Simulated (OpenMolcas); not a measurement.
Run report: CH5BO, single-point calculation (part 1 of 3)

- system: CH5BO, multiplicity 3
- method: NEVPT2/cc-pVDZ (OpenMolcas 26.06)

The geometry is that of the parent species in another charge or spin state. The geometry comes from this level: PBE0-D4/def2-TZVP.

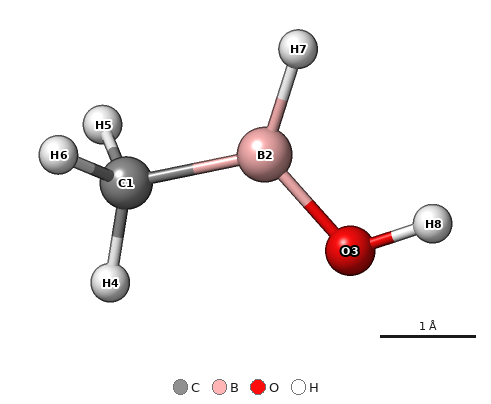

Figure 1. The input geometry (ball-and-stick view, seen at a tilt; atoms are numbered from 1 in the order of the input). Bond lengths as drawn: B–C 1.56 Å, B–H 1.21 Å, B–O 1.36 Å, C–H 1.09 to 1.10 Å and H–O 0.96 Å.

### Summary

```json
{"quantity": "outcome", "value": "converged"}
{"quantity": "total energy", "value": "−140.497071 hartree"}
{"quantity": "basis functions", "value": "67"}
{"quantity": "hardware", "value": "1 thread of Intel Xeon @ 2.90GHz (Ice Lake), 64 GiB of memory available, shared host"}
{"quantity": "wall time", "value": "17 s"}
{"quantity": "peak memory", "value": "0.086 GiB"}
```

### Input file
```
&GATEWAY
 COORD
 8
 angstrom
 C       -0.618600       0.710300      -0.324600
 B        0.508800      -0.240100       0.180200
 O        0.240700      -1.558300       0.355600
 H       -1.568300       0.201200      -0.499400
 H       -0.308500       1.205100      -1.251900
 H       -0.780500       1.520100       0.395700
 H        1.620500       0.163100       0.420800
 H        0.998200      -2.058400       0.667700
 BASIS=cc-pVDZ
 GROUP=NoSym
 RICD

&SEWARD

&RASSCF
 FILEORB=$CurrDir/step2.RasOrb
 SPIN=3
 NACTEL=8 0 0
 INACTIVE=8
 RAS2=8
 ORBLISTING=NoCore
 ORBAPPEAR=Compact

&CASPT2
 PC-NEVPT2
```

Launched with:
```bash
export MOLCAS_MEM=1860
pymolcas step3.inp > step3.log
```

### What the program printed
```
--- Start Module: gateway ---

                                              &GATEWAY

                       available to each process: 1.9 GB of memory, 1 thread

++    Symmetry information:
      ---------------------

                    Character Table for C1

                             E
                    a        1  x, y, xy, Rz, z, xz, Ry, yz, Rx, I
--

++    Basis set information:
      ----------------------

      Basis set label: C.CC-PVDZ.........

      Electronic valence basis set:
      ------------------
      Associated Effective Charge   6.000000 au
      Associated Actual Charge      6.000000 au
      Nuclear Model: Point charge

      Shell  nPrim  nBasis  Cartesian Spherical Contaminant
         s       9       3        X
         p       4       2        X
         d       1       1                 X

      Basis set label: B.CC-PVDZ.........

      Electronic valence basis set:
      ------------------
      Associated Effective Charge   5.000000 au
      Associated Actual Charge      5.000000 au
      Nuclear Model: Point charge

      Shell  nPrim  nBasis  Cartesian Spherical Contaminant
         s       9       3        X
         p       4       2        X
         d       1       1                 X

      Basis set label: O.CC-PVDZ.........

      Electronic valence basis set:
      ------------------
      Associated Effective Charge   8.000000 au
      Associated Actual Charge      8.000000 au
      Nuclear Model: Point charge

      Shell  nPrim  nBasis  Cartesian Spherical Contaminant
         s       9       3        X
         p       4       2        X
         d       1       1                 X

      Basis set label: H.CC-PVDZ.........

      Electronic valence basis set:
      ------------------
      Associated Effective Charge   1.000000 au
      Associated Actual Charge      1.000000 au
      Nuclear Model: Point charge

      Shell  nPrim  nBasis  Cartesian Spherical Contaminant
         s       4       2        X
         p       1       1        X
--

++    Molecular structure info:
      -------------------------

                    ************************************************
                    **** Cartesian Coordinates / bohr, angstrom ****
                    ************************************************

     Center  Label                x              y              z                     x              y              z
        1      C1              -1.168985       1.342272      -0.613405             -0.618600       0.710300      -0.324600
        2      B2               0.961493      -0.453723       0.340529              0.508800      -0.240100       0.180200
        3      O3               0.454857      -2.944760       0.671987              0.240700      -1.558300       0.355600
        4      H4              -2.963657       0.380213      -0.943729             -1.568300       0.201200      -0.499400
        5      H5              -0.582981       2.277309      -2.365748             -0.308500       1.205100      -1.251900
        6      H6              -1.474931       2.872573       0.747765             -0.780500       1.520100       0.395700
        7      H7               3.062301       0.308214       0.795197              1.620500       0.163100       0.420800
        8      H8               1.886325      -3.889812       1.261770              0.998200      -2.058400       0.667700

                    ***************************************
                    *    InterNuclear Distances / bohr    *
                    ***************************************

               1 C1            2 B2            3 O3            4 H4            5 H5            6 H6
    1 C1       0.000000
    2 B2       2.945254        0.000000
    3 O3       4.761065        2.563554        0.000000
    4 H4       2.062892        4.213261        5.035099        0.000000
    5 H5       2.070845        4.143413        6.129841        3.359871        0.000000
    6 H6       2.070798        4.143217        6.129534        3.359958        3.293004        0.000000
    7 H7       4.577905        2.280497        4.170826        6.272258        5.211236        5.211973
    8 H8       6.342390        3.675691        1.813854        6.827860        7.568999        7.569154

               7 H7            8 H8
    7 H7       0.000000
    8 H8       4.384523        0.000000

                    *******************************************
                    *    InterNuclear Distances / angstrom    *
                    *******************************************

               1 C1            2 B2            3 O3            4 H4            5 H5            6 H6
    1 C1       0.000000
    2 B2       1.558562        0.000000
    3 O3       2.519447        1.356574        0.000000
    4 H4       1.091635        2.229562        2.664460        0.000000
    5 H5       1.095844        2.192600        3.243772        1.777967        0.000000
    6 H6       1.095819        2.192496        3.243610        1.778013        1.742583        0.000000
    7 H7       2.422523        1.206787        2.207106        3.319136        2.757668        2.758057
    8 H8       3.356248        1.945092        0.959850        3.613148        4.005342        4.005424

               7 H7            8 H8
    7 H7       0.000000
    8 H8       2.320189        0.000000

                    **************************************
                    *    Valence Bond Angles / degree    *
                    **************************************
                          Atom centers                 Phi
                      2 B2       1 C1       4 H4       113.38
                      2 B2       1 C1       5 H5       110.16
                      2 B2       1 C1       6 H6       110.16
                      4 H4       1 C1       5 H5       108.74
                      4 H4       1 C1       6 H6       108.75
                      5 H5       1 C1       6 H6       105.33
                      1 C1       2 B2       3 O3       119.44
                      1 C1       2 B2       7 H7       121.82
                      3 O3       2 B2       7 H7       118.75
                      2 B2       3 O3       8 H8       113.10

           ***************************************************************
           *              Valence Dihedral Angles / degree               *
           ***************************************************************
                    Atom centers                       Phi1     Phi2     Theta
           4 H4       1 C1       2 B2       7 H7        113.38   121.82   179.95
           5 H5       1 C1       2 B2       7 H7        110.16   121.82    57.84
           6 H6       1 C1       2 B2       7 H7        110.16   121.82   -57.93
           3 O3       2 B2       1 C1       4 H4        119.44   113.38    -0.01
           3 O3       2 B2       1 C1       5 H5        119.44   110.16  -122.12
           3 O3       2 B2       1 C1       6 H6        119.44   110.16   122.11
           1 C1       2 B2       3 O3       8 H8        119.44   113.10   179.96
           7 H7       2 B2       3 O3       8 H8        118.75   113.10     0.00
--

            Nuclear Potential Energy             66.59260086 au

--- Stop Module: gateway /rc=_RC_ALL_IS_WELL_ ---

--- Start Module: seward ---

                                              &SEWARD

                       available to each process: 1.9 GB of memory, 1 thread

               SEWARD will generate:
                  Multipole Moment integrals up to order  2
                  Kinetic Energy integrals
                  Nuclear Attraction integrals (point charge)
                  One-Electron Hamiltonian integrals
                  Velocity integrals
                  Orbital angular momentum around (  0.0854  -0.7725   0.1505 )
                  Velocity quadrupole around (  0.0854  -0.7725   0.1505 )
                  RI decomposed two-electron repulsion integrals stored Cholesky style
                   - acCD auxiliary basis
                   - CD Threshold:   1.00E-04

                   Integrals are discarded if absolute value <: 1.00E-14
                   Integral cutoff threshold is set to       <: 1.00E-16

            Nuclear Potential Energy             66.59260086 au

      Basis set specifications :
      Symmetry species         a
      Basis functions           67

--- Stop Module: seward /rc=_RC_ALL_IS_WELL_ ---

--- Start Module: rasscf ---

                                              &RASSCF

                       available to each process: 1.9 GB of memory, 1 thread

      Header of the ONEINT file:
      --------------------------

      OrdInt status: non-squared

      Cartesian coordinates in angstrom:
      -----------------------------------------------------
      No.  Label        X            Y            Z
      -----------------------------------------------------
       1   C1        -0.61860000   0.71030000  -0.32460000
       2   B2         0.50880000  -0.24010000   0.18020000
       3   O3         0.24070000  -1.55830000   0.35560000
       4   H4        -1.56830000   0.20120000  -0.49940000
       5   H5        -0.30850000   1.20510000  -1.25190000
       6   H6        -0.78050000   1.52010000   0.39570000
       7   H7         1.62050000   0.16310000   0.42080000
       8   H8         0.99820000  -2.05840000   0.66770000
      -----------------------------------------------------
      Nuclear repulsion energy =   66.59260086

++    Wave function specifications:
      -----------------------------

      Number of closed shell electrons          16
      Number of electrons in active shells       8
      Max number of holes in RAS1 space          0
      Max nr of electrons in RAS3 space          0
      Number of inactive orbitals                8
      Number of active orbitals                  8
      Number of secondary orbitals              51
      Spin quantum number                      1.0
      State symmetry                             1
--

++    Orbital specifications:
      -----------------------

      Symmetry species                           1
                                                 a
      Frozen orbitals                            0
      Inactive orbitals                          8
      Active orbitals                            8
      RAS1 orbitals                              0
      RAS2 orbitals                              8
      RAS3 orbitals                              0
      Secondary orbitals                        51
      Deleted orbitals                           0
      Number of basis functions                 67
--

++    CI expansion specifications:
      ----------------------------

      Number of CSFs                          2352
      Number of determinants                  3136
      Number of root(s) required                 1
      Root chosen for geometry opt.              1
      CI root used                               1

      highest root included in the CI            1
      max. size of the explicit Hamiltonian    200
--

++    Optimization specifications:
      ----------------------------

      RASSCF algorithm: LK RI/DF
      Maximum number of macro iterations       200
      Maximum number of SX iterations          100
      Threshold for RASSCF energy            1.000E-08
      Threshold for max MO rotation          1.000E-01
      Threshold for max BLB element          1.000E-04
      Level shift parameter                  5.000E-01
      Make Quasi-Newton update
--

      The MO-coefficients are taken from the file:
      step2.RasOrb
      Title: RASSCF average (pseudo-natural) orbitals

      Total molecular charge    0.00

      ************************************************************************************************************************
      *                                            Wave function control section                                             *
      ************************************************************************************************************************

                                         RASSCF iterations: Energy and convergence statistics
                                         ----------------------------------------------------
```
